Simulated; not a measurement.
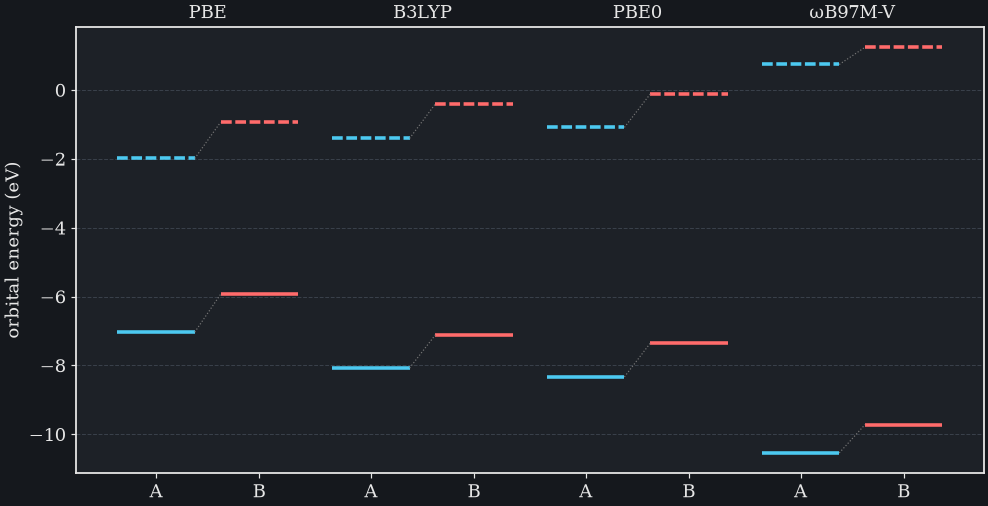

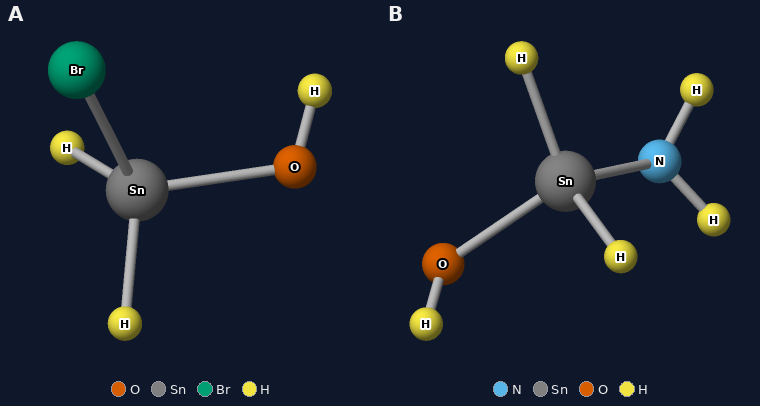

One change: A, SnH₃OBr (SMILES [OH][SnH2][Br]), becomes B, SnNH₅O (SMILES [NH2][SnH2][OH]). Br on Sn is replaced by NH₂. HOMO (solid) and LUMO (dashed) computed in def2-TZVPP at PBE0-D4/def2-TZVP geometries, both minima by their frequencies, gas phase. Empty levels above zero depend strongly on the basis.

### What does the change do to HOMO and LUMO?

PBE: the HOMO rises by 1.10 eV, the LUMO rises by 1.05 eV, and the separation goes from 5.05 to 5.00 eV. B3LYP: the HOMO rises by 0.96 eV, the LUMO rises by 1.00 eV, and the separation goes from 6.67 to 6.71 eV. PBE0: the HOMO rises by 0.98 eV, the LUMO rises by 0.97 eV, and the separation goes from 7.25 to 7.24 eV. ωB97M-V: the HOMO rises by 0.82 eV, the LUMO rises by 0.50 eV, and the separation goes from 11.29 to 10.96 eV.

### Do the functionals agree on the effect?

They agree on the direction for both levels; the HOMO shift lies between 0.82 and 1.10 eV and the LUMO shift between 0.50 and 1.05 eV, while the separations themselves differ by up to 6.2 eV between functionals.

Known limits of this run: core potentials past krypton; spin-orbit coupling is left out, and with Sn it can shift these values.
